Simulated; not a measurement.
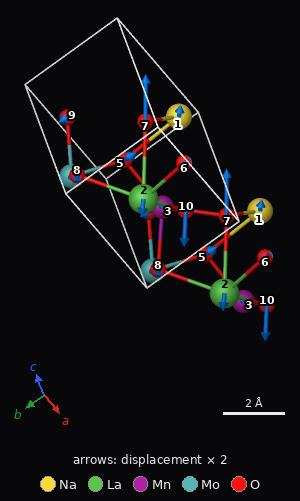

A relaxation of solid NaLaMnMoO6 (a generated structure, set up in P1). The starting structure is drawn; blue arrows show the displacements (the part carried along by the change of the cell is left out), magnified 2 times.

A ball-and-stick model of the cell of the calculation, repeated 2 × 1 × 1 with one cell outlined, seen from a free direction.

The run lets cell and atoms move.

These are results of Kohn-Sham DFT of a periodic cell, PBE, built-in PAW, not measurements.

The input:
```yaml
crystal:
  lattice:
    - [5.43212, -0.0113, -0.00034]
    - [2.44365, 4.93484, -0.01855]
    - [0.1094, 2.68471, 5.04562]
  atoms:
    - { symbol: Na, position: [0.6974, 0.05972, 0.73638] }
    - { symbol: La, position: [0.41072, 0.51412, 0.00994] }
    - { symbol: Mn, position: [0.92147, 0.57866, 0.41655], spin: 4.0 }
    - { symbol: Mo, position: [0.21633, 0.9787, 0.33337], spin: 1.0 }
    - { symbol: O, position: [0.56869, 0.61375, 0.56391] }
    - { symbol: O, position: [0.40995, 0.05114, 0.05764] }
    - { symbol: O, position: [0.31236, 0.2107, 0.45135] }
    - { symbol: O, position: [0.04288, 0.86047, 0.1214] }
    - { symbol: O, position: [0.05836, 0.76646, 0.60633] }
    - { symbol: O, position: [0.86183, 0.36628, 0.20313] }
hamiltonian:
  xc: pbe
  pseudopotentials: { kind: paw }
magnetization:
  spin_polarized: true
kpoints:
  mp_grid: { grid: [4, 5, 4] }
scf:
  occupations: { method: fermi_dirac, width: 0.05 }
output:
  forces: true
  stress: true
  eigenvalues: true
relax:
  f_tol: 0.01
  max_steps: 40
  cell: { stress_tol: 0.05, p_target: 5.0 }
```

Launched with:
```bash
dft run input.yaml --threads 8 --pin off --max-ram 20480MiB --backend cpu --events-out ev --progress --plain --runs-dir out
```

Atoms of which element are displaced furthest, and by how much?

Answer. Oxygen: up to 0.78 Å, against 0.30 Å for lanthanum.

What did the optimiser do to the structure, and how much energy did it gain?

Answer. An O atom moves most relative to the cell: 0.78 Å along [−1 −3 3]. Largest moves by element: O 0.78 Å, La 0.30 Å, Na 0.21 Å, Mo 0.10 Å, Mn 0.08 Å. Cell: a 5.432 → 5.471 Å (+0.7 %), b 5.507 → 5.471 Å (−0.6 %), c 5.716 → 5.838 Å (+2.1 %), α 64.8° → 62.1°, β 89.0° → 90.0°, γ 63.8° → 60.0°. Volume −6.2 %. Near-neighbour distances that change, for instance: La–O 3.606 → 2.459 Å, La–O 2.567 → 3.626 Å, Na–O 3.299 → 2.411 Å, Mn–O 2.822 → 2.259 Å. New bonds form, among them: La–O (3.61 → 2.46 Å), Na–O (3.30 → 2.41 Å). Bonds break, among them: La–O (2.57 → 3.63 Å). Bond angles that change, for instance: O–Mn–O 135.2° → 107.8°, O–Mo–O 107.4° → 83.9°, La–O–La 169.6° → 149.2°. The space group (tolerance 0.01 Å) goes from P1 (No. 1) to R3 (No. 146). After 22 accepted moves (26 points after the start) the energy has fallen by 70.1 meV per cell of the calculation. With the target pressure of 5 GPa, the enthalpy E + pV changes by −0.331 eV per cell of the calculation. The largest force component goes from 0.015 to 0.0011 eV/Å. Pressure: 0.01 GPa at the start and 5.00 GPa at the end. The line search rejected the trial step at point 15 of the run. At 3 points the geometry stayed and the basis and grid were re-selected for the new cell (energy shift of 4.8 meV per cell of the calculation at most each time).

Limits of the set-up: only the magnetic order of this start and cell was tried (total moment 5.0 μB per cell).

The PBE cell relaxation behind this (10 atoms in its input) took 13 min of wall time on 8 threads of Intel Xeon at 2.5 GHz (Skylake/Cascade Lake), with a peak memory of 1.1 GiB. The host was shared, so the time is rough. The program was a development build.
